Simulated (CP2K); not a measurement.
# C4H5Cl (4-chloro-1,2-butadiene) at GFN1-xTB

What is the vertical ionisation energy of C4H5Cl (4-chloro-1,2-butadiene) at GFN1-xTB? 

The calculation is run with CP2K 2026.2.

4 further runs of the same task are left out: 4 set aside as unsound or not needed.

## (1) The structure to begin with

C4H5Cl: 10 atoms, total charge 0, spin state singlet. As SMILES, `C=C=CCCl`. Geometry: relaxed at GFN2-xTB. This is one conformer, not always the lowest.

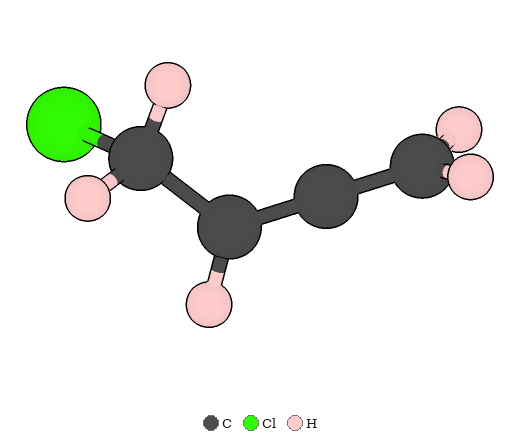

The structure, seen from a chosen angle (carbon dark grey, chlorine green, hydrogen pink).

## (2) Energy and forces at GFN1-xTB

Contents of molecule.inp:

```
&GLOBAL
    PROJECT molecule
    RUN_TYPE ENERGY_FORCE
    PRINT_LEVEL MEDIUM
&END

&FORCE_EVAL
    METHOD QS
    &DFT
        &QS
            METHOD XTB
            EPS_DEFAULT 1.0E-10
            &XTB
                GFN_TYPE 1
                CHECK_ATOMIC_CHARGES F
            &END
        &END
        &POISSON
            PERIODIC NONE
            POISSON_SOLVER ANALYTIC
        &END
        &SCF
            SCF_GUESS ATOMIC
            EPS_SCF 1.0E-06
            MAX_SCF 100
            ADDED_MOS 8
            &DIAGONALIZATION
                ALGORITHM STANDARD
            &END
            &MIXING
                METHOD DIRECT_P_MIXING
                ALPHA 0.4
            &END
        &END
        &PRINT
            &MOMENTS
                PERIODIC F
                REFERENCE COM
                MAX_MOMENT 1
            &END
            &MO ON
                ENERGIES T
                OCCUPATION_NUMBERS T
                NDIGITS 6
                &EACH
                    QS_SCF 0
                &END
                ADD_LAST NUMERIC
            &END
            &HIRSHFELD OFF
            &END
        &END
    &END
    &SUBSYS
        &CELL
            ABC 14.4 16 16.9
            PERIODIC NONE
        &END
        &COORD
            C      7.545060     9.014690    10.155570
            C      7.186110     8.255880     9.173160
            C      6.812090     7.521640     8.168250
            C      7.487800     7.543180     6.839910
            Cl     8.399690     6.008880     6.585910
            H      8.284120     8.702970    10.875820
            H      7.111990     9.991120    10.305860
            H      6.000310     6.815400     8.280110
            H      6.767090     7.601110     6.024180
            H      8.213940     8.351520     6.768840
        &END
    &END
    &PRINT
        &FORCES ON
        &END
    &END
&END
```

Command:

```sh
$ OMP_NUM_THREADS=1 cp2k.psmp molecule.inp > molecule.out
```

Log:

```text
CP2K| version string:                                       CP2K version 2026.2
[...]
 GLOBAL| Method name                                                        CP2K
[...]
 GLOBAL| Run type                                                   ENERGY_FORCE
[...]
                             - Atoms:                                         10
[...]
                             - Spherical basis functions:                     35
[...]
 Number of electrons:                                                         28
[...]
     1 P_Mix/Diag. 0.40E+00    0.0     0.18627171       -15.3178730214 -1.53E+01
[...]
    11 DIIS/Diag.  0.89E-06    0.0     0.00000095       -15.3254812935 -1.35E-11
  *** SCF run converged in    11 steps ***
[...]
 TB_DIPOLE| Moment [Debye]         -0.81028942       1.49403180       0.51709864
 TB_DIPOLE| Derivative [a.u.]       0.00000000       0.00000000       0.00000000
[...]
 ENERGY| Total FORCE_EVAL ( QS ) energy [hartree]            -15.325481293533230
 FORCES| Atomic forces [hartree/bohr]
 FORCES|   Atom     x               y               z               |f|
 FORCES|      1  6.83099100E-04  1.91955463E-03  1.91828832E-03   2.79841820E-03
 FORCES|      2 -7.55924104E-04 -1.69265939E-03 -2.90919458E-03   3.44962754E-03
 FORCES|      3 -9.92298452E-04 -6.91302588E-04 -1.51420491E-04   1.21880419E-03
 FORCES|      4  4.81734512E-03 -5.98995933E-03 -3.20983530E-03   8.33003418E-03
 FORCES|      5 -1.91110004E-03  2.39631543E-03  9.99434825E-04   3.22389531E-03
 FORCES|      6  2.18342517E-03 -1.22619275E-04  2.60579124E-03   3.40184199E-03
 FORCES|      7 -5.74331234E-04  2.95242464E-03  1.41954145E-03   3.32592327E-03
 FORCES|      8 -2.05301159E-03 -2.19028547E-03 -6.86717742E-04   3.07957599E-03
 FORCES|      9 -3.73313614E-04  1.80721324E-03  4.58916846E-04   1.90157498E-03
 FORCES|     10 -1.02389036E-03  1.61131812E-03 -4.44804562E-04   1.96024198E-03
 FORCES| Sum     2.90566182E-17 -6.76542156E-17  4.11454724E-17
 FORCES| Total atomic force                                       8.43464869E-17
[...]
```

It took 1.1 s on 1 thread of Intel Xeon Platinum 8259CL at 2.50GHz (Skylake/Cascade Lake), shared host; peak memory 0.19 GiB.

## (3) The doublet cation, same level

Contents of mol.inp:

```
&global
  project_name mol
  run_type ENERGY_FORCE
  print_level MEDIUM
&end global
&force_eval
  method QS
  &dft
    charge 1
    multiplicity 2
    lsd T
    &qs
      method XTB
      eps_default 1.0E-10
      &xtb
        gfn_type 1
        check_atomic_charges F
      &end xtb
    &end qs
    &poisson
      periodic NONE
      poisson_solver ANALYTIC
    &end poisson
    &scf
      scf_guess ATOMIC
      eps_scf 1.0E-06
      max_scf 150
      &diagonalization
        algorithm STANDARD
      &end diagonalization
      &mixing
        method BROYDEN_MIXING
        alpha 0.4
        nbuffer 8
      &end mixing
    &end scf
    &print
      &moments
        periodic F
        reference COM
        max_moment 1
      &end moments
      &mo ON
        energies T
        occupation_numbers T
        ndigits 6
        &each
          qs_scf 0
        &end each
        add_last NUMERIC
      &end mo
      &hirshfeld OFF
      &end hirshfeld
    &end print
  &end dft
  &subsys
    &cell
      abc 14.4 16 16.9
      periodic NONE
    &end cell
    &coord
      C      7.545060     9.014690    10.155570
      C      7.186110     8.255880     9.173160
      C      6.812090     7.521640     8.168250
      C      7.487800     7.543180     6.839910
      Cl     8.399690     6.008880     6.585910
      H      8.284120     8.702970    10.875820
      H      7.111990     9.991120    10.305860
      H      6.000310     6.815400     8.280110
      H      6.767090     7.601110     6.024180
      H      8.213940     8.351520     6.768840
    &end coord
  &end subsys
  &print
    &forces ON
    &end forces
  &end print
&end force_eval
```

Command:

```sh
$ OMP_NUM_THREADS=1 cp2k.psmp -i mol.inp -o mol.out
```

Log:

```text
CP2K| version string:                                       CP2K version 2026.2
[...]
 GLOBAL| Method name                                                        CP2K
[...]
 GLOBAL| Run type                                                   ENERGY_FORCE
[...]
                             - Atoms:                                         10
[...]
                             - Spherical basis functions:                     35
[...]
 Number of electrons:                                                         14
[...]
     1 NoMix/Diag. 0.40E+00    0.0     0.60846852       -14.7189674030 -1.47E+01
[...]
    82 Broy./Diag. 0.40E+00    0.0     0.00000045       -14.7841300301  1.87E-07
  *** SCF run converged in    82 steps ***
[...]
 TB_DIPOLE| Moment [Debye]         -0.81901885       2.17631946       1.74851530
 TB_DIPOLE| Derivative [a.u.]       0.00000000       0.00000000       0.00000000
[...]
 ENERGY| Total FORCE_EVAL ( QS ) energy [hartree]            -14.784129980419777
 FORCES| Atomic forces [hartree/bohr]
 FORCES|   Atom     x               y               z               |f|
 FORCES|      1 -2.36206715E-03 -3.88600952E-03 -6.24625927E-03   7.72633069E-03
 FORCES|      2  8.54688073E-03  1.82393487E-02  2.50759997E-02   3.21640913E-02
 FORCES|      3 -1.47485934E-03 -2.15415236E-02 -2.17171294E-02   3.06242740E-02
 FORCES|      4  3.91575428E-03 -3.82811737E-03 -1.21464546E-02   1.33238123E-02
 FORCES|      5 -1.03230927E-02  9.52479474E-03  9.20152327E-03   1.67915451E-02
 FORCES|      6 -1.89917234E-03 -2.57990681E-03  8.10621254E-03   8.71627538E-03
 FORCES|      7  4.00519223E-03  7.27701020E-03 -1.36573848E-03   8.41793822E-03
 FORCES|      8  1.36021315E-03 -7.79873558E-03  8.37897651E-04   7.96068646E-03
 FORCES|      9 -5.12960810E-04  2.49493743E-03 -1.28565321E-03   2.85319922E-03
 FORCES|     10 -1.25588808E-03  2.09820182E-03 -4.60398172E-04   2.48830710E-03
 FORCES| Sum    -2.51968585E-16  4.59701721E-17 -3.12792327E-17
 FORCES| Total atomic force                                       2.58030647E-16
[...]
```

Wall time 1.6 s (1 thread of Intel Xeon Platinum 8259CL at 2.50GHz (Skylake/Cascade Lake), shared host); peak memory 0.19 GiB.

## (4) Outcome

Level: GFN1-xTB.

| quantity | value |
| --- | --- |
| singlet C4H5Cl: total energy | -15.32548 Eh |
| singlet C4H5Cl: dipole moment (from atomic charges alone) | 1.78 D |
| singlet C4H5Cl: HOMO energy | -11.89 eV |
| singlet C4H5Cl: LUMO energy | -6.85 eV |
| singlet C4H5Cl: HOMO–LUMO gap | 5.04 eV |
| singlet C4H5Cl: dispersion energy | -8.77 kJ/mol |
| singlet C4H5Cl: largest force on an atom | 0.428 eV/Å |
| doublet cation: total energy | -14.78413 Eh |
| doublet cation: HOMO energy (highest over α and β) | -17.56 eV |
| doublet cation: dispersion energy | -8.77 kJ/mol |
| doublet cation: largest force on an atom | 1.654 eV/Å |
| vertical ionisation energy (to the doublet cation) | 14.731 eV |

Removing an electron at fixed nuclei costs 14.73 eV (1421 kJ/mol). The largest force (singlet C4H5Cl) is 0.43 eV/Å: the shape isn't a stationary point for this species at this level. xTB total energies overstate such differences by several eV unless an empirical shift is taken off; none is applied here. The dipole (singlet C4H5Cl) comes from point charges on the atoms alone, without atomic dipoles, so it is partial.
